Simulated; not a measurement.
# YbSi₂: density-of-states calculation

System: YbSi₂ (P6/mmm, 3 atoms in the cell).
Method: DFT PBE+U by linear response, scalar-relativistic, plane waves, PAW, no spin polarisation.

It belongs to a series of runs on one base structure; here: U by linear-response. Figures and captions count atoms from 1; the log counts them from 0 in places.

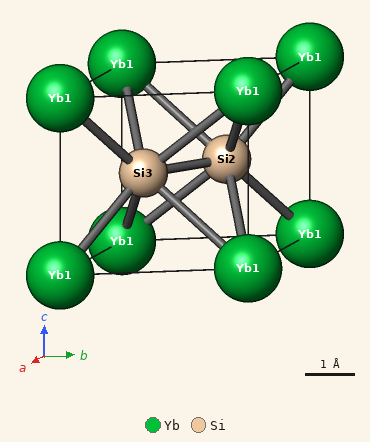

Figure 1. The structure as given in the input (ball-and-stick view of the cell of the calculation, seen slightly off an axis; atoms are numbered from 1 in the order of the input). Near neighbours in the crystal (not all of them lie inside the picture): Yb has 12 Si at 2.94 Å; Si has 3 Si at 2.28 Å and 6 Yb at 2.94 Å.

## Key numbers

```json
{"quantity": "outcome", "value": "converged"}
{"quantity": "space group (tolerance 0.01 Å)", "value": "P6/mmm (191)"}
{"quantity": "electrons treated", "value": "32"}
{"quantity": "free energy", "value": "−15066.9733 eV"}
{"quantity": "Fermi energy", "value": "13.757 eV"}
{"quantity": "gap on the k-point mesh", "value": "none (metallic)"}
{"quantity": "pressure", "value": "12.70 GPa"}
{"quantity": "largest force (length of the vector)", "value": "under 0.001 eV/Å"}
{"quantity": "hardware", "value": "4 threads of Arm Neoverse V2, 24 GiB of memory available, shared host"}
{"quantity": "wall time", "value": "23 s (CPU time 85 s)"}
{"quantity": "peak memory", "value": "0.55 GiB"}
```

## Remarks

The program warns: the SCF threshold is looser than advised for the printed stress. DFT+U on an f shell has many self-consistent states, and spin–orbit coupling is left out here. The cell is under a pressure of 12.7 GPa at this level, so it is not at its equilibrium volume.

## Input
```yaml
crystal:
  lattice:
    - [3.9458968781, 1.0e-10, 0.0]
    - [-1.9729484391, 3.4172469371, 0.0]
    - [0.0, 0.0, 3.7192682528]
  atoms:
    - { symbol: Yb, position: [0.0, 0.0, 0.0] }
    - { symbol: Si, position: [0.3333333333, 0.6666666667, 0.5] }
    - { symbol: Si, position: [0.6666666667, 0.3333333333, 0.5] }
basis:
  ecutwfc: 420
  ecutrho_ratio: 4
kpoints:
  mp_grid: { grid: [8, 8, 8] }
hamiltonian:
  xc: pbe
  hubbard:
    sites: [{ species: Yb, l: f, u_eff: linear-response }]
    lr: { qmesh: [2, 2, 2] }
scf:
  occupations: { method: gaussian, width: 0.05 }
output:
  forces: true
  stress: true
  eigenvalues: true
  populations: true
  hubbard: { sites: [{ species: Yb, l: f }] }
  dos: { projected: true, de: 0.02 }
  write_density: true
  write_potential: true
  elf: true
  volumetric_format: npy
```

Command:
```bash
dft run input.yaml --threads 4 --pin off --max-ram 6144MiB --backend cpu --events-out ev --progress --plain --runs-dir out
```

## The program's output
```
Warning: output.stress: scf.convergence.dr2_threshold = 1e-7 eV (the SCF's general default) is looser than the 3e-10 eV advised for a printed stress (1e-10 eV for each atom of the cell: 3). What an SCF threshold leaves in a stress goes as its square root, and in the free energy as the threshold itself, and one threshold admits the most on a small cell: of the crystals measured, under no hybrid functional and no lock of the moments, on runs that ended without the residual-converged pass, on stresses that held no estimate of that error, the worst erred by over 100 MPa in a component at 1e-7 eV an atom and by under 5 at 1e-10. Set scf.convergence.dr2_threshold to 3e-10 eV or tighter. The threshold is an SCF's pass mark: one that does not reach it within its budget of iterations ends unconverged, or closes short of it on a stop that the run arms, and scf.convergence.dr2_threshold's page says what that costs each kind of run
Yb: projections on atomic orbitals take those of the free atom [Kr 4d10] 4f14 5s2 5p6 5d0 6s2, of charge +0.00 (hamiltonian.pseudopotentials.projection_atoms); the dataset's partial waves leave at most 1.5e-4 of an orbital's norm unspanned inside its sphere
Si: projections on atomic orbitals take those of the free atom [Ne] 3s2 3p2, of charge +0.00 (hamiltonian.pseudopotentials.projection_atoms); the dataset's partial waves leave at most 6.1e-8 of an orbital's norm unspanned inside its sphere
Engine: dft, aarch64-unknown-linux-gnu
Pseudopotentials: kind: paw
Pseudopotential: Yb, paw, valence charge 24, recommended cutoff 420 eV (normal), Yb.paw
Pseudopotential: Si, paw, valence charge 4, recommended cutoff 420 eV (normal), Si.paw
Functional definition: PBE
  parameter kappa = 0.804
  parameter beta = 0.06672455060314922
  exchange = pbe_x(kappa = kappa, mu = beta*pi^2/3)
  correlation = pbe_c(beta = beta)
davidson cushion auto → off  (block headroom 4 ≥ Hubbard manifold empty extent 1; pin scf.eigensolver.cushion to override)
LR-U cycle 1: input U_eff = [0.000] eV
Crystal: 3 atoms, lattice volume = 50.151 Å³
Basis set: ecut = 420 eV, 997 PW (Γ), exchange–correlation on 54×54×50 points (8 copies of the dense FFT grid, shifted against one another)
Bands: 20, of which v1, the nominal top of the filled ones, is band 16 counted from 1 (15 counted from 0)
Symmetry: 24 space group operations
Space group: P6/mmm (ITA 191), of the structure as read, at distance tolerance 3.7e-5 Å
k-points: 50 of 512
Non-local potential: Yb, projectors of the file, l = 0: 3, l = 1: 2, l = 2: 2, l = 3: 3
Non-local potential: Si, projectors of the file, l = 0: 2, l = 1: 2, l = 2: 2
PAW form: soft (Blöchl's): semilocal exchange-correlation on the pseudo side does not see the compensation charge
PAW one-centre angular grid: Yb, 590 points (default); XC on 64 Gauss nodes
PAW one-centre angular grid: Si, 110 points (default); XC on 64 Gauss nodes
Initial density: superposition of atomic densities (chi_scale 0.1, normalization cell)
Initial wavefunctions: pseudopotential atomic-orbital guess
Functional: x = pbe(κ = 0.804, μ = 0.2195149727645171), c = pbe(β = 0.06672455060314922)
iter 1 solved again at ethr=7.61e-2 eV; its pass at ethr=1.00e-1 eV (dr2=2.44e1 eV) is discarded
SCF iter   1: F=—  HF=-15069.129257 eV  |F-HF|=—  |Δ(HF+E_count)|=         —  Δρ=2.24e-1  dr2=2.43e1  ethr=7.61e-2  ⟨swp⟩=2.0  Hψ=4970  notcnv=0
preconditioner: auto → Kerker (q_TF=auto, 2.531 Å⁻¹)  [metal: Δε(μ)=0.007 eV  Ē_g=9.076 eV  σ=0.050 eV  W_gap=0.08  n_scr=20 (ndim 8)  ℏωp=28.7 eV  f_vac=0.000  D(μ)=4.54/eV (n_scr^D=70)]
SCF iter   2: F=—  HF=-15083.208161 eV  |F-HF|=—  |Δ(HF+E_count)|=    1.41e1  Δρ=2.20e-1  dr2=1.83e1  ethr=7.59e-2  ⟨swp⟩=4.1  Hψ=2908  notcnv=0
SCF iter   3: F=—  HF=-15072.571831 eV  |F-HF|=—  |Δ(HF+E_count)|=    1.06e1  Δρ=1.58e-1  dr2=9.81e0  ethr=5.73e-2  ⟨swp⟩=3.1  Hψ=2348  notcnv=0
iter 4 solved again at ethr=1.36e-3 eV; its pass at ethr=3.07e-2 eV (dr2=4.36e-1 eV) is discarded
SCF iter   4: F=—  HF=-15067.940513 eV  |F-HF|=—  |Δ(HF+E_count)|=    4.63e0  Δρ=3.08e-2  dr2=4.43e-1  ethr=1.36e-3  ⟨swp⟩=3.3  Hψ=4968  notcnv=0  defer=1
SCF iter   5: F=—  HF=-15068.201962 eV  |F-HF|=—  |Δ(HF+E_count)|=   2.61e-1  Δρ=6.49e-2  dr2=1.85e0  ethr=1.36e-3  ⟨swp⟩=4.2  Hψ=3052  notcnv=0  defer=2  recentre
SCF iter   6: F=—  HF=-15067.920909 eV  |F-HF|=—  |Δ(HF+E_count)|=   2.81e-1  Δρ=2.84e-2  dr2=3.64e-1  ethr=1.36e-3  ⟨swp⟩=3.1  Hψ=2110  notcnv=0  defer=1
SCF iter   7: F=—  HF=-15067.894816 eV  |F-HF|=—  |Δ(HF+E_count)|=   2.61e-2  Δρ=4.96e-3  dr2=1.30e-2  ethr=1.14e-3  ⟨swp⟩=2.9  Hψ=2113  notcnv=0  defer=1
SCF iter   8: F=—  HF=-15067.896837 eV  |F-HF|=—  |Δ(HF+E_count)|=   2.02e-3  Δρ=8.22e-4  dr2=3.45e-4  ethr=4.07e-5  ⟨swp⟩=5.0  Hψ=2814  notcnv=0  defer=2
SCF iter   9: F=—  HF=-15067.896967 eV  |F-HF|=—  |Δ(HF+E_count)|=   1.31e-4  Δρ=1.72e-3  dr2=1.24e-3  ethr=1.08e-6  ⟨swp⟩=4.7  Hψ=3057  notcnv=0  defer=2
SCF iter  10: F=—  HF=-15067.896850 eV  |F-HF|=—  |Δ(HF+E_count)|=   1.17e-4  Δρ=1.50e-4  dr2=1.68e-5  ethr=1.08e-6  ⟨swp⟩=2.2  Hψ=1820  notcnv=0  defer=2
SCF iter  11: F=—  HF=-15067.896866 eV  |F-HF|=—  |Δ(HF+E_count)|=   1.60e-5  Δρ=4.97e-4  dr2=1.21e-4  ethr=5.25e-8  ⟨swp⟩=5.2  Hψ=2932  notcnv=0  defer=1
SCF iter  12: F=—  HF=-15067.896856 eV  |F-HF|=—  |Δ(HF+E_count)|=   1.00e-5  Δρ=1.18e-4  dr2=5.44e-6  ethr=5.25e-8  ⟨swp⟩=4.1  Hψ=2230  notcnv=0
SCF iter  13: F=—  HF=-15067.896856 eV  |F-HF|=—  |Δ(HF+E_count)|=   2.21e-7  Δρ=8.21e-5  dr2=2.66e-6  ethr=1.70e-8  ⟨swp⟩=3.7  Hψ=1977  notcnv=0
SCF iter  14: F=—  HF=-15067.896856 eV  |F-HF|=—  |Δ(HF+E_count)|=   2.11e-7  Δρ=1.40e-5  dr2=7.46e-8  ethr=8.30e-9  ⟨swp⟩=2.6  Hψ=1851  notcnv=0
SCF iter  15: F=—  HF=-15067.896856 eV  |F-HF|=—  |Δ(HF+E_count)|=   1.82e-8  Δρ=2.47e-6  dr2=4.11e-9  ethr=2.33e-10  ⟨swp⟩=4.8  Hψ=2684  notcnv=0
SCF iter  16: F=—  HF=-15067.896856 eV  |F-HF|=—  |Δ(HF+E_count)|=  6.91e-11  Δρ=5.27e-7  dr2=1.89e-10  ethr=1.28e-11  ⟨swp⟩=3.9  Hψ=2416  notcnv=0
SCF iter  17: F=—  HF=-15067.896856 eV  |F-HF|=—  |Δ(HF+E_count)|=  7.64e-11  Δρ=1.71e-6  dr2=1.39e-9  ethr=1.00e-12  ⟨swp⟩=4.1  Hψ=2549  notcnv=0
SCF iter  18: F=—  HF=-15067.896856 eV  |F-HF|=—  |Δ(HF+E_count)|=  1.42e-10  Δρ=1.90e-7  dr2=1.58e-11  ethr=1.00e-12  ⟨swp⟩=2.5  Hψ=1841  notcnv=0
SCF iter  19: F=-15067.896856 eV  HF=-15067.896856 eV  |F-HF|=1.82e-12  |Δ(HF+E_count)|=    0.00e0  Δρ=9.18e-8  dr2=3.02e-12  ethr=1.00e-12  ⟨swp⟩=2.4  Hψ=1825  notcnv=0
SCF 1 converged in 19 iterations: F = -15067.896856 eV  dr2 = 3.02e-12
  greatest PAW one-centre occupation: 0.997 electrons in one spin orbital (limit 2), on the Yb atom at site 0 (counted from 0), in its partial waves of l = 0
LR-U reference ψ shed before the perturbed-orbit SCFs — 0.01 GiB of wavefunction and exchange-operator storage released
NSCF: frozen V_eff on 50 k-points
NSCF: frozen V_eff on 210 k-points
DFPT response loops at q = (0, -0.5, 0) (fractional): preconditioner auto → Kerker (q_TF=auto, 2.531 Å⁻¹) (partly filled bands, converged f_vac=0.000); β = 1.00, the filter's whole step (`scf.mixing.beta` (0.50) is not read by the response loops under this deck's `scf.mixing.preconditioner`; to damp them name `kerker` or `kerker_dos`, under which they read `scf.mixing.beta`, and type it under 1.00, their step now; both keys bind the ground state too); Broyden in place of MSR1
NSCF: frozen V_eff on 210 k-points
DFPT response loops at q = (0, -0.5, -0.5) (fractional): mixed as the last ones told, above
NSCF: frozen V_eff on 50 k-points
DFPT response loops at q = (0, 0, 0) (fractional): mixed as the last ones told, above
NSCF: frozen V_eff on 100 k-points
DFPT response loops at q = (0, 0, -0.5) (fractional): mixed as the last ones told, above
LR-U cycle 1: largest |computed − input| of the U and V asked for = 8.8353 eV
LR-U result after 1 cycle(s), on the 2×2×2 q mesh at shift [0, 0, 0]:
  orbit [0]: n₀ = 13.6437, χ₀ = -0.4554 eV⁻¹, χ = -0.0906 eV⁻¹, U = 8.835 eV (written back: yes)
  q = [0.0000, 0.0000, 0.0000], weight 0.1250: sites [0] shifted on 50 pairs of k-points with 28 bands, 7 passes, the loops' stops and last bands leave some 2.0e-5 eV⁻¹ in χ
  q = [0.0000, 0.0000, -0.5000], weight 0.1250: sites [0] shifted on 50 pairs of k-points with 28 bands, 8 passes, the loops' stops and last bands leave some 1.9e-5 eV⁻¹ in χ
  q = [0.0000, -0.5000, 0.0000], weight 0.3750: sites [0] shifted on 105 pairs of k-points with 28 bands, 7 passes, the loops' stops and last bands leave some 2.1e-5 eV⁻¹ in χ
  q = [0.0000, -0.5000, -0.5000], weight 0.3750: sites [0] shifted on 105 pairs of k-points with 28 bands, 8 passes, the loops' stops and last bands leave some 2.1e-5 eV⁻¹ in χ
iter 1 solved again at ethr=1.01e-3 eV; its pass at ethr=3.10e-3 eV (dr2=3.24e-1 eV) is discarded
SCF iter   1: F=—  HF=-15066.997410 eV  |F-HF|=—  |Δ(HF+E_count)|=         —  Δρ=2.95e-2  dr2=3.22e-1  ethr=1.01e-3  ⟨swp⟩=1.2  Hψ=6866  notcnv=0
preconditioner: auto → Kerker (q_TF=auto, 2.531 Å⁻¹)  [metal: Δε(μ)=0.021 eV  Ē_g=10.668 eV  σ=0.050 eV  W_gap=0.22  n_scr=20 (ndim 8)  ℏωp=28.7 eV  f_vac=0.000  D(μ)=0.97/eV (n_scr^D=8)]
SCF iter   2: F=—  HF=-15067.013687 eV  |F-HF|=—  |Δ(HF+E_count)|=   1.63e-2  Δρ=1.88e-2  dr2=1.22e-1  ethr=1.01e-3  ⟨swp⟩=3.3  Hψ=2083  notcnv=0
SCF iter   3: F=—  HF=-15067.025338 eV  |F-HF|=—  |Δ(HF+E_count)|=   1.17e-2  Δρ=2.05e-2  dr2=1.70e-1  ethr=3.82e-4  ⟨swp⟩=3.4  Hψ=2825  notcnv=0  defer=1
SCF iter   4: F=—  HF=-15066.973249 eV  |F-HF|=—  |Δ(HF+E_count)|=   5.21e-2  Δρ=2.86e-3  dr2=4.02e-3  ethr=3.82e-4  ⟨swp⟩=3.6  Hψ=2520  notcnv=0  defer=1
SCF iter   5: F=—  HF=-15066.973499 eV  |F-HF|=—  |Δ(HF+E_count)|=   2.50e-4  Δρ=2.48e-3  dr2=2.38e-3  ethr=1.26e-5  ⟨swp⟩=2.0  Hψ=1810  notcnv=0  defer=1
SCF iter   6: F=—  HF=-15066.973506 eV  |F-HF|=—  |Δ(HF+E_count)|=   7.30e-6  Δρ=1.50e-3  dr2=9.75e-4  ethr=7.43e-6  ⟨swp⟩=1.7  Hψ=1310  notcnv=0  defer=1
SCF iter   7: F=—  HF=-15066.973367 eV  |F-HF|=—  |Δ(HF+E_count)|=   1.39e-4  Δρ=3.55e-4  dr2=6.62e-5  ethr=3.05e-6  ⟨swp⟩=2.4  Hψ=1647  notcnv=0  defer=1
SCF iter   8: F=—  HF=-15066.973340 eV  |F-HF|=—  |Δ(HF+E_count)|=   2.63e-5  Δρ=4.80e-5  dr2=1.08e-6  ethr=2.07e-7  ⟨swp⟩=2.6  Hψ=1949  notcnv=0  defer=1
SCF iter   9: F=—  HF=-15066.973340 eV  |F-HF|=—  |Δ(HF+E_count)|=   1.66e-7  Δρ=1.81e-5  dr2=1.20e-7  ethr=3.37e-9  ⟨swp⟩=2.2  Hψ=1849  notcnv=0  defer=1
SCF iter  10: F=-15066.973340 eV  HF=-15066.973340 eV  |F-HF|=6.56e-9  |Δ(HF+E_count)|=   3.79e-8  Δρ=2.26e-6  dr2=2.54e-9  ethr=3.13e-10  ⟨swp⟩=11.7  Hψ=8971  notcnv=0
SCF 2 converged in 10 iterations: F = -15066.973340 eV  dr2 = 2.54e-9
  greatest PAW one-centre occupation: 0.996 electrons in one spin orbital (limit 2), on the Yb atom at site 0 (counted from 0), in its partial waves of l = 0
SCF converged after 10 iterations
Free energy (F): -15066.973340 eV
Harris-Foulkes:  -15066.973340 eV  (|F-HF|=6.56e-9)
Internal energy: -15066.972165 eV  (E = F + TS)
E sigma→0 (E₀):  -15066.972753 eV
Entropy (-TS):   -0.001175 eV (-0.392 meV/atom)
Fermi energy:    13.756981 eV
--- Per-component energies (eV) ---
  E_band       = 113.342397
  E_kinetic    = 449.397273
  E_local      = -6344.994810  (includes V_loc(G=0)·N_el)
  E_nonlocal   = 604.751629
  E_hartree    = 2831.342672
  E_xc         = -279.555391
  E_vxc        = -304.867343  (∫ρ·V_xc dr)
  E_hubbard    = 0.494345  (on-site DFT+U / exact-exchange correction)
  E_vhub       = -60.359561  (the Hubbard potential's part of the band-sum identity)
  E_paw        = -8382.436099  (= ΣΔE_a)
  E_vpaw       = 106.728153  (= ΣTr[D̂ρ^β])
  E_aug_tail   = 0.000015  (compensation charges beyond the density's cutoff)
  E_ewald      = -3945.971798
  E_smearing   = -0.001175  (= −TS)
  E_closure    = 0.000000  (closes the sum)
  Σ components = -15066.973340   (vs F -15066.973340, Δ=0.00e0)
--- Forces (eV/Å), atoms counted from 1 ---
  atom   1  Yb     0.00000000     0.00000000     0.00000000
  atom   2  Si     0.00000000     0.00000000     0.00000000
  atom   3  Si    -0.00000000    -0.00000000     0.00000000
  max |Σ_I F_I| component: 5.55e-17 eV/Å
--- Stress (GPa, compression-positive) ---
       12.177208       0.000000       0.000000
        0.000000      12.177208       0.000000
        0.000000       0.000000      13.749386
  P = ⅓ Tr σ = 12.7013 GPa (127.013 kbar)
--- Band table (eV; the first three rows and the last of 50) ---
  k-point 0: bands = ["-36.0270", "-8.6404", "-8.5373", "-8.5373", "1.0922", "10.3301", "10.3301", "10.5589", "10.5898", "10.7361", "10.7361", "10.8946", "10.8946", "10.9798", "12.6356", "13.1396", "13.6118", "15.4117", "15.4117", "18.6756"]
  k-point 1: bands = ["-36.0260", "-8.6907", "-8.5326", "-8.5326", "1.2689", "10.3126", "10.3126", "10.3335", "10.5931", "10.7574", "10.7574", "10.9800", "11.0279", "11.0279", "11.4104", "13.6999", "14.5415", "14.8653", "14.8653", "18.9386"]
  k-point 2: bands = ["-36.0235", "-8.8087", "-8.5212", "-8.5212", "1.7373", "9.1638", "10.2862", "10.2862", "10.6727", "10.8168", "10.8168", "10.9267", "10.9806", "11.3771", "11.3771", "13.9659", "13.9802", "13.9802", "16.2343", "17.3460"]
  k-point 49: bands = ["-36.0141", "-8.8685", "-8.6716", "-8.6163", "4.2601", "5.1693", "8.9271", "10.7607", "10.8170", "10.8418", "10.8768", "10.9306", "10.9426", "10.9515", "11.0780", "11.1184", "15.7112", "16.4034", "18.5690", "18.9021"]
Occupation matrices written to [file]
--- Löwdin populations: 3 sites ---
  site symbol       q [e]
     0     Yb     24.4335
     1     Si      3.7234
     2     Si      3.7234
  spilling = 0.003737 (of n_electrons = 32.000000)
--- Occupation matrices: 1 shell (run DFT+U table (all-electron-ortho-atomic); ε = 1.58e-4) ---
  Yb0 f_4F: site group D6h (6/mmm)
  Yb0 f_4F -      Tr n = 6.9435  λ = 0.986 0.986 0.993 0.993 0.994 0.994 0.996  [2× z(x2-y2) 0.50 E2u(1.00) | y(3x2-y2) 1.00 B2u(1.00) | z3 1.00 A2u(1.00) | 2× xz2 0.50 E1u(1.00) | x(x2-3y2) 1.00 B1u(1.00)]
  Tr n, λ and their labels are of the run-group-symmetrised matrices; stabiliser: 48 of 48 elements of G0×{1,Θ} (closed), max defect 5.8e-15 at τ = 3.4e-5
```

## File populations.tsv
```
# site	symbol	l	j	q
# orbitals = lowdin
# n_electrons = 32.000000
# spilling = 0.003737
# projection_atom_Yb: [Kr 4d10] 4f14 5s2 5p6 5d0 6s2
# projection_atom_Si: [Ne] 3s2 3p2
0	Yb	0_5S	-	1.954266
0	Yb	0_6S	-	0.288789
0	Yb	1_5P	-	5.972465
0	Yb	2_5D	-	2.308301
0	Yb	3_4F	-	13.909686
1	Si	0_3S	-	0.964779
1	Si	1_3P	-	2.758670
2	Si	0_3S	-	0.964779
2	Si	1_3P	-	2.758670
```

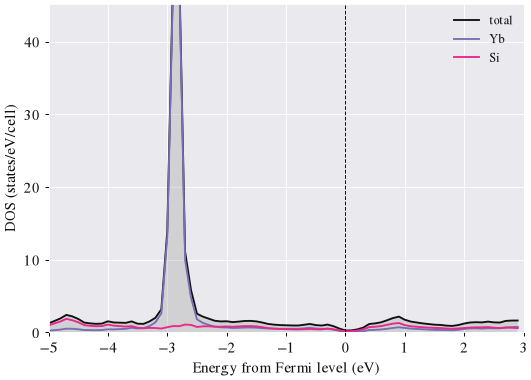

Figure 2. Density of states (projected on Löwdin-orthogonalised atomic shells), with energies from the Fermi level. There are states at the Fermi level: a metal at this level of theory.

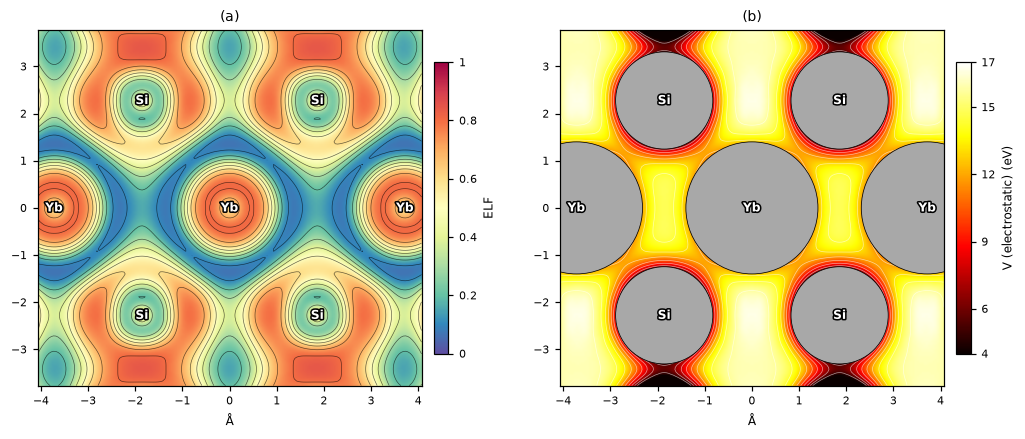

Figure 3. (a) electron localisation function; (b) electrostatic potential (local pseudopotential plus Hartree) felt by an electron on the (110) plane of the conventional cell. Grey discs, where drawn, cover atomic cores. Yb–Si (2.94 Å): the ELF peaks at about 0.65 in the valence shell of Si, 1.0 Å from its nucleus, and drops to about 0.10 between the two atoms (no shared pair; the contact is polar). The strong features right at Yb lie inside the PAW spheres (semicore, d or f shells) and say nothing about bonding. Outside the cores the potential energy rises away from the atoms and is highest about 1.8 Å from the nearest atoms; outside the discs it spans about 12 eV, and its zero is arbitrary. Core electrons are frozen (PAW), so the fields are smoothed inside the atomic spheres.

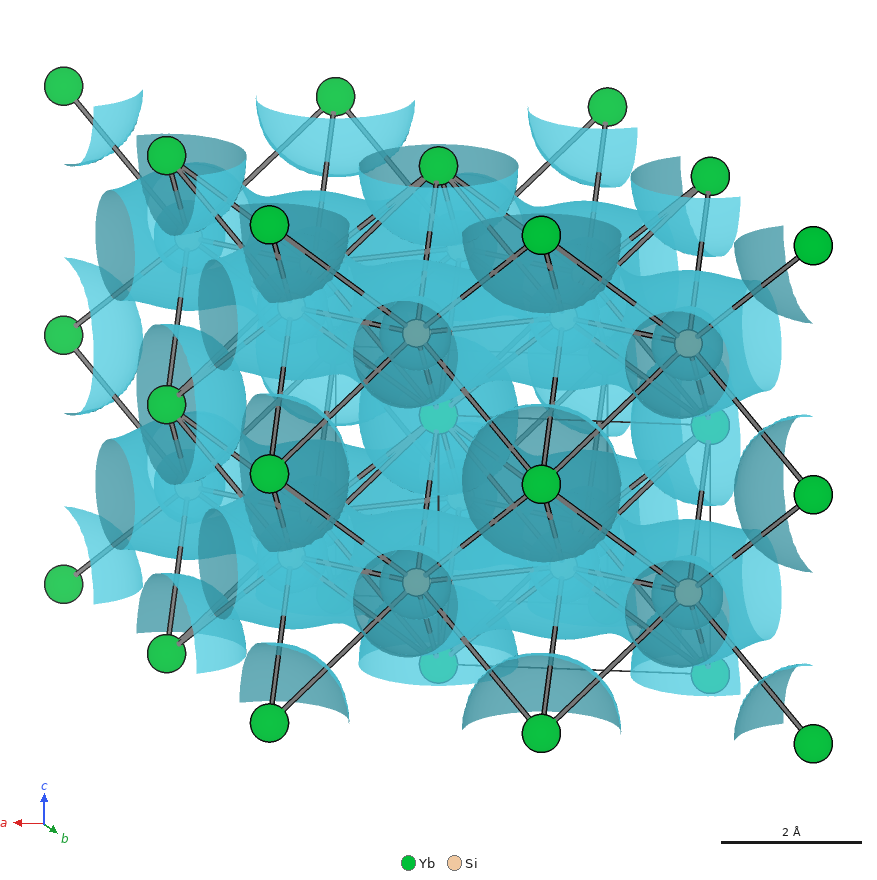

Figure 4. Isosurface of the valence charge density (pseudo) at 0.3 e/Å³ (cyan), seen at an oblique angle. Sticks mark near contacts. The outline is the cell set on symmetry axes. At this value the density is joined into sheets; it holds about 80 % of the electrons treated as valence (semicore included). It is pinched off along the Yb–Si (2.94 Å) contacts. On the grid the lowest density along these lines, outside the cores, is 0.52 e/Å³ (Si–Si, 2.28 Å) and 0.19 e/Å³ (Yb–Si, 2.94 Å).
